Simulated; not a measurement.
# Molecular dynamics, with input and output: GeH2BrF3 (part 1 of 3)

- system: GeH2BrF3
- method: RHF/def2-SVP

It belongs to a series of runs on one base structure; here: dynamics from the highest image of the converged band.

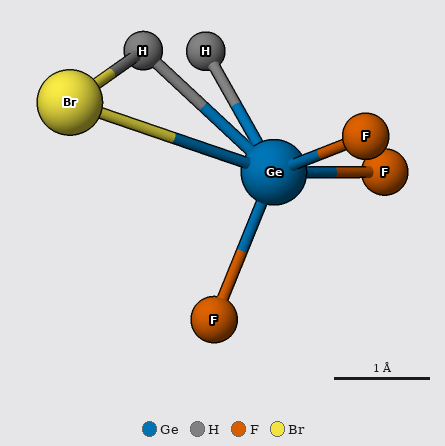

Figure 1. The structure as given in the input (ball-and-stick view, seen at a tilt). Sticks mark near contacts.

**Input**
```yaml
crystal:
  periodic: [false, false, false]
  atoms:
    - { symbol: Ge, position_ang: [-0.25387, -9.8e-05, 0.010055] }
    - { symbol: H, position_ang: [0.045174, 3.3e-05, 1.688319] }
    - { symbol: F, position_ang: [1.443592, 1.7e-05, -0.140244] }
    - { symbol: F, position_ang: [-0.625553, 1.45949, -0.74047] }
    - { symbol: F, position_ang: [-0.625331, -1.459613, -0.740725] }
    - { symbol: Br, position_ang: [-2.600957, 0.000172, 1.206042] }
    - { symbol: H, position_ang: [-0.904457, -2.0e-06, 1.782424] }
basis:
  gaussian: { orbitals: def2-SVP }
hamiltonian:
  xc: hf
md:
  timestep: 0.5
  n_steps: 200
  ensemble: nve
  temperature: 100.0
  initial_velocities: maxwell_boltzmann
  seed: 3749
```

Machine: 2 threads of Intel Xeon (Granite Rapids), 32 GiB of memory available, shared host.

Run as:
```bash
dft run input.yaml --threads 2 --pin off --max-ram 3072MiB --backend cpu --events-out ev --progress --plain --runs-dir out
```

**Output**
```
Engine: dft, x86_64-unknown-linux-gnu
Functional definition: HF
  exchange = exact_x
  correlation = 0
1193 factors; integrals over basis functions are off by at most 2.8e-4 eV
mean field evaluation 1: about -134595.8888 eV, gradient 4.4e1 eV
mean field evaluation 2: about -134595.9330 eV, gradient 4.4e1 eV
mean field evaluation 4: about -134599.6935 eV, gradient 2.4e0 eV
mean field evaluation 8: about -134599.7188 eV, gradient 4.0e-4 eV
mean field -134599.71883028 eV, -4946.4484320465 hartree, gradient 1.9e-5 eV, S^2 0.000000; 0 other end points of the search recorded, 0 dependent functions left out
the calculation of the forces begins
reference -134599.71883028 eV, -4946.4484320465 hartree; 48, 48 occupied and 68, 68 virtual orbitals, 1193 factors
md step     0: t =     0.00 fs  T =   100.0 K  F+E_penalty+E_count = -134599.71883028 eV  E_kin = 0.064630 eV  conserved = -134599.65420028 eV  (36 SCF iters)
these checks for a lower state are left out or cut short: starts, cluster_reference, orbital_swaps, neighbouring_geometries, increment
1193 factors; integrals over basis functions are off by at most 2.8e-4 eV
mean field evaluation 16: about -134599.7181 eV, gradient 3.8e-3 eV
mean field -134599.71814687 eV, -4946.4484069317 hartree, gradient 3.9e-5 eV, S^2 0.000000; 0 other end points of the search recorded, 0 dependent functions left out
the calculation of the forces begins
reference -134599.71814687 eV, -4946.4484069317 hartree; 48, 48 occupied and 68, 68 virtual orbitals, 1193 factors
md step     1: t =     0.50 fs  T =    98.9 K  F+E_penalty+E_count = -134599.71814687 eV  E_kin = 0.063950 eV  conserved = -134599.65419691 eV  (38 SCF iters)
[... from here on the SCF iterations and repeated set-up lines of each step are left out, up to the last step ...]
md step     2: t =     1.00 fs  T =    95.9 K  F+E_penalty+E_count = -134599.71616109 eV  E_kin = 0.061978 eV  conserved = -134599.65418357 eV  (37 SCF iters)
md step     3: t =     1.50 fs  T =    91.2 K  F+E_penalty+E_count = -134599.71308789 eV  E_kin = 0.058927 eV  conserved = -134599.65416121 eV  (38 SCF iters)
md step     4: t =     2.00 fs  T =    85.3 K  F+E_penalty+E_count = -134599.70927600 eV  E_kin = 0.055142 eV  conserved = -134599.65413377 eV  (38 SCF iters)
md step     5: t =     2.50 fs  T =    79.0 K  F+E_penalty+E_count = -134599.70515722 eV  E_kin = 0.051052 eV  conserved = -134599.65410518 eV  (38 SCF iters)
md step     6: t =     3.00 fs  T =    72.9 K  F+E_penalty+E_count = -134599.70118019 eV  E_kin = 0.047100 eV  conserved = -134599.65408029 eV  (38 SCF iters)
md step     7: t =     3.50 fs  T =    67.6 K  F+E_penalty+E_count = -134599.69773458 eV  E_kin = 0.043671 eV  conserved = -134599.65406312 eV  (38 SCF iters)
md step     8: t =     4.00 fs  T =    63.5 K  F+E_penalty+E_count = -134599.69508738 eV  E_kin = 0.041031 eV  conserved = -134599.65405639 eV  (40 SCF iters)
md step     9: t =     4.50 fs  T =    60.8 K  F+E_penalty+E_count = -134599.69334541 eV  E_kin = 0.039286 eV  conserved = -134599.65405982 eV  (39 SCF iters)
md step    10: t =     5.00 fs  T =    59.4 K  F+E_penalty+E_count = -134599.69245772 eV  E_kin = 0.038387 eV  conserved = -134599.65407070 eV  (39 SCF iters)
md step    11: t =     5.50 fs  T =    59.1 K  F+E_penalty+E_count = -134599.69225545 eV  E_kin = 0.038171 eV  conserved = -134599.65408494 eV  (38 SCF iters)
md step    12: t =     6.00 fs  T =    59.4 K  F+E_penalty+E_count = -134599.69251718 eV  E_kin = 0.038420 eV  conserved = -134599.65409767 eV  (39 SCF iters)
md step    13: t =     6.50 fs  T =    60.3 K  F+E_penalty+E_count = -134599.69304466 eV  E_kin = 0.038940 eV  conserved = -134599.65410469 eV  (38 SCF iters)
md step    14: t =     7.00 fs  T =    61.3 K  F+E_penalty+E_count = -134599.69373044 eV  E_kin = 0.039628 eV  conserved = -134599.65410259 eV  (39 SCF iters)
md step    15: t =     7.50 fs  T =    62.7 K  F+E_penalty+E_count = -134599.69460852 eV  E_kin = 0.040519 eV  conserved = -134599.65408988 eV  (39 SCF iters)
md step    16: t =     8.00 fs  T =    64.7 K  F+E_penalty+E_count = -134599.69588106 eV  E_kin = 0.041815 eV  conserved = -134599.65406623 eV  (38 SCF iters)
md step    17: t =     8.50 fs  T =    67.9 K  F+E_penalty+E_count = -134599.69792445 eV  E_kin = 0.043892 eV  conserved = -134599.65403256 eV  (37 SCF iters)
md step    18: t =     9.00 fs  T =    73.2 K  F+E_penalty+E_count = -134599.70127672 eV  E_kin = 0.047286 eV  conserved = -134599.65399038 eV  (37 SCF iters)
md step    19: t =     9.50 fs  T =    81.5 K  F+E_penalty+E_count = -134599.70661056 eV  E_kin = 0.052668 eV  conserved = -134599.65394277 eV  (37 SCF iters)
md step    20: t =    10.00 fs  T =    94.1 K  F+E_penalty+E_count = -134599.71468729 eV  E_kin = 0.060793 eV  conserved = -134599.65389435 eV  (38 SCF iters)
md step    21: t =    10.50 fs  T =   112.1 K  F+E_penalty+E_count = -134599.72628637 eV  E_kin = 0.072434 eV  conserved = -134599.65385256 eV  (37 SCF iters)
md step    22: t =    11.00 fs  T =   136.6 K  F+E_penalty+E_count = -134599.74209501 eV  E_kin = 0.088266 eV  conserved = -134599.65382893 eV  (38 SCF iters)
md step    23: t =    11.50 fs  T =   168.2 K  F+E_penalty+E_count = -134599.76254283 eV  E_kin = 0.108703 eV  conserved = -134599.65383966 eV  (37 SCF iters)
md step    24: t =    12.00 fs  T =   206.8 K  F+E_penalty+E_count = -134599.78757880 eV  E_kin = 0.133676 eV  conserved = -134599.65390247 eV  (37 SCF iters)
md step    25: t =    12.50 fs  T =   251.3 K  F+E_penalty+E_count = -134599.81643762 eV  E_kin = 0.162409 eV  conserved = -134599.65402863 eV  (38 SCF iters)
md step    26: t =    13.00 fs  T =   299.1 K  F+E_penalty+E_count = -134599.84753301 eV  E_kin = 0.193329 eV  conserved = -134599.65420385 eV  (38 SCF iters)
md step    27: t =    13.50 fs  T =   347.2 K  F+E_penalty+E_count = -134599.87874685 eV  E_kin = 0.224381 eV  conserved = -134599.65436622 eV  (37 SCF iters)
md step    28: t =    14.00 fs  T =   393.0 K  F+E_penalty+E_count = -134599.90840251 eV  E_kin = 0.253997 eV  conserved = -134599.65440555 eV  (37 SCF iters)
md step    29: t =    14.50 fs  T =   437.3 K  F+E_penalty+E_count = -134599.93684639 eV  E_kin = 0.282621 eV  conserved = -134599.65422561 eV  (37 SCF iters)
md step    30: t =    15.00 fs  T =   485.5 K  F+E_penalty+E_count = -134599.96764101 eV  E_kin = 0.313768 eV  conserved = -134599.65387317 eV  (37 SCF iters)
md step    31: t =    15.50 fs  T =   546.2 K  F+E_penalty+E_count = -134600.00658031 eV  E_kin = 0.352979 eV  conserved = -134599.65360146 eV  (36 SCF iters)
md step    32: t =    16.00 fs  T =   625.4 K  F+E_penalty+E_count = -134600.05786293 eV  E_kin = 0.404173 eV  conserved = -134599.65369000 eV  (36 SCF iters)
md step    33: t =    16.50 fs  T =   721.0 K  F+E_penalty+E_count = -134600.12011493 eV  E_kin = 0.465972 eV  conserved = -134599.65414255 eV  (37 SCF iters)
md step    34: t =    17.00 fs  T =   822.8 K  F+E_penalty+E_count = -134600.18644919 eV  E_kin = 0.531797 eV  conserved = -134599.65465245 eV  (37 SCF iters)
md step    35: t =    17.50 fs  T =   919.2 K  F+E_penalty+E_count = -134600.24898766 eV  E_kin = 0.594088 eV  conserved = -134599.65489968 eV  (37 SCF iters)
md step    36: t =    18.00 fs  T =  1004.0 K  F+E_penalty+E_count = -134600.30369431 eV  E_kin = 0.648898 eV  conserved = -134599.65479582 eV  (37 SCF iters)
md step    37: t =    18.50 fs  T =  1079.1 K  F+E_penalty+E_count = -134600.35188730 eV  E_kin = 0.697418 eV  conserved = -134599.65446964 eV  (36 SCF iters)
md step    38: t =    19.00 fs  T =  1151.7 K  F+E_penalty+E_count = -134600.39843635 eV  E_kin = 0.744313 eV  conserved = -134599.65412341 eV  (37 SCF iters)
md step    39: t =    19.50 fs  T =  1229.7 K  F+E_penalty+E_count = -134600.44865589 eV  E_kin = 0.794726 eV  conserved = -134599.65393024 eV  (37 SCF iters)
md step    40: t =    20.00 fs  T =  1317.6 K  F+E_penalty+E_count = -134600.50553386 eV  E_kin = 0.851538 eV  conserved = -134599.65399636 eV  (37 SCF iters)
md step    41: t =    20.50 fs  T =  1413.8 K  F+E_penalty+E_count = -134600.56804505 eV  E_kin = 0.913708 eV  conserved = -134599.65433656 eV  (37 SCF iters)
md step    42: t =    21.00 fs  T =  1510.4 K  F+E_penalty+E_count = -134600.63098740 eV  E_kin = 0.976147 eV  conserved = -134599.65484014 eV  (37 SCF iters)
md step    43: t =    21.50 fs  T =  1596.2 K  F+E_penalty+E_count = -134600.68686138 eV  E_kin = 1.031617 eV  conserved = -134599.65524389 eV  (37 SCF iters)
md step    44: t =    22.00 fs  T =  1663.0 K  F+E_penalty+E_count = -134600.73001764 eV  E_kin = 1.074805 eV  conserved = -134599.65521234 eV  (37 SCF iters)
md step    45: t =    22.50 fs  T =  1712.7 K  F+E_penalty+E_count = -134600.76155098 eV  E_kin = 1.106920 eV  conserved = -134599.65463087 eV  (37 SCF iters)
md step    46: t =    23.00 fs  T =  1758.7 K  F+E_penalty+E_count = -134600.79054611 eV  E_kin = 1.136638 eV  conserved = -134599.65390771 eV  (37 SCF iters)
md step    47: t =    23.50 fs  T =  1816.4 K  F+E_penalty+E_count = -134600.82770930 eV  E_kin = 1.173969 eV  conserved = -134599.65374008 eV  (37 SCF iters)
md step    48: t =    24.00 fs  T =  1889.3 K  F+E_penalty+E_count = -134600.87537336 eV  E_kin = 1.221063 eV  conserved = -134599.65430991 eV  (37 SCF iters)
md step    49: t =    24.50 fs  T =  1965.0 K  F+E_penalty+E_count = -134600.92500376 eV  E_kin = 1.269966 eV  conserved = -134599.65503781 eV  (37 SCF iters)
md step    50: t =    25.00 fs  T =  2027.2 K  F+E_penalty+E_count = -134600.96546427 eV  E_kin = 1.310164 eV  conserved = -134599.65530030 eV  (37 SCF iters)
md step    51: t =    25.50 fs  T =  2069.2 K  F+E_penalty+E_count = -134600.99230064 eV  E_kin = 1.337300 eV  conserved = -134599.65500097 eV  (37 SCF iters)
md step    52: t =    26.00 fs  T =  2096.9 K  F+E_penalty+E_count = -134601.00964707 eV  E_kin = 1.355212 eV  conserved = -134599.65443510 eV  (37 SCF iters)
md step    53: t =    26.50 fs  T =  2123.0 K  F+E_penalty+E_count = -134601.02602740 eV  E_kin = 1.372084 eV  conserved = -134599.65394305 eV  (37 SCF iters)
md step    54: t =    27.00 fs  T =  2158.9 K  F+E_penalty+E_count = -134601.04904776 eV  E_kin = 1.395308 eV  conserved = -134599.65373974 eV  (37 SCF iters)
md step    55: t =    27.50 fs  T =  2209.4 K  F+E_penalty+E_count = -134601.08185692 eV  E_kin = 1.427961 eV  conserved = -134599.65389555 eV  (37 SCF iters)
md step    56: t =    28.00 fs  T =  2270.8 K  F+E_penalty+E_count = -134601.12193835 eV  E_kin = 1.467591 eV  conserved = -134599.65434701 eV  (37 SCF iters)
md step    57: t =    28.50 fs  T =  2332.2 K  F+E_penalty+E_count = -134601.16219022 eV  E_kin = 1.507308 eV  conserved = -134599.65488188 eV  (37 SCF iters)
md step    58: t =    29.00 fs  T =  2381.7 K  F+E_penalty+E_count = -134601.19441876 eV  E_kin = 1.539267 eV  conserved = -134599.65515190 eV  (37 SCF iters)
md step    59: t =    29.50 fs  T =  2413.6 K  F+E_penalty+E_count = -134601.21473189 eV  E_kin = 1.559878 eV  conserved = -134599.65485367 eV  (37 SCF iters)
md step    60: t =    30.00 fs  T =  2435.0 K  F+E_penalty+E_count = -134601.22784148 eV  E_kin = 1.573750 eV  conserved = -134599.65409175 eV  (37 SCF iters)
md step    61: t =    30.50 fs  T =  2462.5 K  F+E_penalty+E_count = -134601.24505048 eV  E_kin = 1.591531 eV  conserved = -134599.65351938 eV  (38 SCF iters)
md step    62: t =    31.00 fs  T =  2508.0 K  F+E_penalty+E_count = -134601.27464343 eV  E_kin = 1.620916 eV  conserved = -134599.65372733 eV  (38 SCF iters)
md step    63: t =    31.50 fs  T =  2567.1 K  F+E_penalty+E_count = -134601.31359026 eV  E_kin = 1.659093 eV  conserved = -134599.65449686 eV  (38 SCF iters)
md step    64: t =    32.00 fs  T =  2623.4 K  F+E_penalty+E_count = -134601.35061116 eV  E_kin = 1.695523 eV  conserved = -134599.65508785 eV  (37 SCF iters)
md step    65: t =    32.50 fs  T =  2663.9 K  F+E_penalty+E_count = -134601.37677142 eV  E_kin = 1.721686 eV  conserved = -134599.65508559 eV  (37 SCF iters)
md step    66: t =    33.00 fs  T =  2688.0 K  F+E_penalty+E_count = -134601.39191058 eV  E_kin = 1.737267 eV  conserved = -134599.65464339 eV  (37 SCF iters)
md step    67: t =    33.50 fs  T =  2705.9 K  F+E_penalty+E_count = -134601.40292222 eV  E_kin = 1.748830 eV  conserved = -134599.65409200 eV  (38 SCF iters)
md step    68: t =    34.00 fs  T =  2730.4 K  F+E_penalty+E_count = -134601.41842375 eV  E_kin = 1.764684 eV  conserved = -134599.65374023 eV  (38 SCF iters)
md step    69: t =    34.50 fs  T =  2770.0 K  F+E_penalty+E_count = -134601.44399509 eV  E_kin = 1.790266 eV  conserved = -134599.65372945 eV  (38 SCF iters)
md step    70: t =    35.00 fs  T =  2824.9 K  F+E_penalty+E_count = -134601.47980318 eV  E_kin = 1.825740 eV  conserved = -134599.65406272 eV  (37 SCF iters)
md step    71: t =    35.50 fs  T =  2887.1 K  F+E_penalty+E_count = -134601.52054479 eV  E_kin = 1.865939 eV  conserved = -134599.65460533 eV  (38 SCF iters)
md step    72: t =    36.00 fs  T =  2943.9 K  F+E_penalty+E_count = -134601.55771172 eV  E_kin = 1.902639 eV  conserved = -134599.65507257 eV  (36 SCF iters)
md step    73: t =    36.50 fs  T =  2984.8 K  F+E_penalty+E_count = -134601.58416235 eV  E_kin = 1.929059 eV  conserved = -134599.65510382 eV  (28 SCF iters)
md step    74: t =    37.00 fs  T =  3009.4 K  F+E_penalty+E_count = -134601.59953962 eV  E_kin = 1.944998 eV  conserved = -134599.65454179 eV  (29 SCF iters)
md step    75: t =    37.50 fs  T =  3030.3 K  F+E_penalty+E_count = -134601.61222439 eV  E_kin = 1.958452 eV  conserved = -134599.65377279 eV  (29 SCF iters)
md step    76: t =    38.00 fs  T =  3063.4 K  F+E_penalty+E_count = -134601.63338616 eV  E_kin = 1.979856 eV  conserved = -134599.65352991 eV  (30 SCF iters)
md step    77: t =    38.50 fs  T =  3113.8 K  F+E_penalty+E_count = -134601.66648882 eV  E_kin = 2.012417 eV  conserved = -134599.65407190 eV  (30 SCF iters)
md step    78: t =    39.00 fs  T =  3170.1 K  F+E_penalty+E_count = -134601.70368875 eV  E_kin = 2.048844 eV  conserved = -134599.65484438 eV  (28 SCF iters)
md step    79: t =    39.50 fs  T =  3215.9 K  F+E_penalty+E_count = -134601.73363806 eV  E_kin = 2.078461 eV  conserved = -134599.65517732 eV  (28 SCF iters)
md step    80: t =    40.00 fs  T =  3243.6 K  F+E_penalty+E_count = -134601.75125283 eV  E_kin = 2.096321 eV  conserved = -134599.65493162 eV  (38 SCF iters)
md step    81: t =    40.50 fs  T =  3258.2 K  F+E_penalty+E_count = -134601.76018322 eV  E_kin = 2.105790 eV  conserved = -134599.65439364 eV  (28 SCF iters)
md step    82: t =    41.00 fs  T =  3272.2 K  F+E_penalty+E_count = -134601.76876535 eV  E_kin = 2.114853 eV  conserved = -134599.65391272 eV  (28 SCF iters)
md step    83: t =    41.50 fs  T =  3297.1 K  F+E_penalty+E_count = -134601.78460144 eV  E_kin = 2.130889 eV  conserved = -134599.65371280 eV  (29 SCF iters)
md step    84: t =    42.00 fs  T =  3337.5 K  F+E_penalty+E_count = -134601.81088776 eV  E_kin = 2.157018 eV  conserved = -134599.65386948 eV  (29 SCF iters)
md step    85: t =    42.50 fs  T =  3389.8 K  F+E_penalty+E_count = -134601.84512082 eV  E_kin = 2.190796 eV  conserved = -134599.65432481 eV  (28 SCF iters)
md step    86: t =    43.00 fs  T =  3443.0 K  F+E_penalty+E_count = -134601.88008595 eV  E_kin = 2.225211 eV  conserved = -134599.65487513 eV  (27 SCF iters)
md step    87: t =    43.50 fs  T =  3484.5 K  F+E_penalty+E_count = -134601.90721632 eV  E_kin = 2.252033 eV  conserved = -134599.65518291 eV  (28 SCF iters)
md step    88: t =    44.00 fs  T =  3507.6 K  F+E_penalty+E_count = -134601.92188202 eV  E_kin = 2.266947 eV  conserved = -134599.65493465 eV  (27 SCF iters)
md step    89: t =    44.50 fs  T =  3518.0 K  F+E_penalty+E_count = -134601.92789692 eV  E_kin = 2.273702 eV  conserved = -134599.65419514 eV  (27 SCF iters)
md step    90: t =    45.00 fs  T =  3531.7 K  F+E_penalty+E_count = -134601.93613624 eV  E_kin = 2.282554 eV  conserved = -134599.65358269 eV  (29 SCF iters)
md step    91: t =    45.50 fs  T =  3561.4 K  F+E_penalty+E_count = -134601.95542830 eV  E_kin = 2.301707 eV  conserved = -134599.65372118 eV  (29 SCF iters)
md step    92: t =    46.00 fs  T =  3604.1 K  F+E_penalty+E_count = -134601.98379014 eV  E_kin = 2.329325 eV  conserved = -134599.65446485 eV  (37 SCF iters)
md step    93: t =    46.50 fs  T =  3644.4 K  F+E_penalty+E_count = -134602.01045323 eV  E_kin = 2.355363 eV  conserved = -134599.65509068 eV  (36 SCF iters)
md step    94: t =    47.00 fs  T =  3668.6 K  F+E_penalty+E_count = -134602.02613337 eV  E_kin = 2.370993 eV  conserved = -134599.65514055 eV  (28 SCF iters)
md step    95: t =    47.50 fs  T =  3675.2 K  F+E_penalty+E_count = -134602.02999200 eV  E_kin = 2.375279 eV  conserved = -134599.65471316 eV  (28 SCF iters)
md step    96: t =    48.00 fs  T =  3673.8 K  F+E_penalty+E_count = -134602.02854921 eV  E_kin = 2.374395 eV  conserved = -134599.65415430 eV  (28 SCF iters)
md step    97: t =    48.50 fs  T =  3677.4 K  F+E_penalty+E_count = -134602.03045520 eV  E_kin = 2.376673 eV  conserved = -134599.65378255 eV  (28 SCF iters)
md step    98: t =    49.00 fs  T =  3694.7 K  F+E_penalty+E_count = -134602.04162453 eV  E_kin = 2.387881 eV  conserved = -134599.65374337 eV  (28 SCF iters)
md step    99: t =    49.50 fs  T =  3726.8 K  F+E_penalty+E_count = -134602.06268945 eV  E_kin = 2.408638 eV  conserved = -134599.65405119 eV  (28 SCF iters)
md step   100: t =    50.00 fs  T =  3766.3 K  F+E_penalty+E_count = -134602.08874410 eV  E_kin = 2.434160 eV  conserved = -134599.65458429 eV  (27 SCF iters)
md step   101: t =    50.50 fs  T =  3800.6 K  F+E_penalty+E_count = -134602.11140387 eV  E_kin = 2.456333 eV  conserved = -134599.65507046 eV  (27 SCF iters)
md step   102: t =    51.00 fs  T =  3818.7 K  F+E_penalty+E_count = -134602.12320029 eV  E_kin = 2.468052 eV  conserved = -134599.65514830 eV  (28 SCF iters)
md step   103: t =    51.50 fs  T =  3819.3 K  F+E_penalty+E_count = -134602.12305279 eV  E_kin = 2.468423 eV  conserved = -134599.65462929 eV  (28 SCF iters)
md step   104: t =    52.00 fs  T =  3813.8 K  F+E_penalty+E_count = -134602.11873109 eV  E_kin = 2.464885 eV  conserved = -134599.65384658 eV  (28 SCF iters)
md step   105: t =    52.50 fs  T =  3818.8 K  F+E_penalty+E_count = -134602.12162477 eV  E_kin = 2.468091 eV  conserved = -134599.65353364 eV  (29 SCF iters)
md step   106: t =    53.00 fs  T =  3840.6 K  F+E_penalty+E_count = -134602.13623098 eV  E_kin = 2.482211 eV  conserved = -134599.65401994 eV  (28 SCF iters)
md step   107: t =    53.50 fs  T =  3869.4 K  F+E_penalty+E_count = -134602.15556403 eV  E_kin = 2.500764 eV  conserved = -134599.65480027 eV  (36 SCF iters)
```

The run behind this (7 atoms in its input) took 4.6 min (wall time) on 2 threads of Intel Xeon 6975P-C (Granite Rapids). The machine was shared with other jobs. The program was a development build.
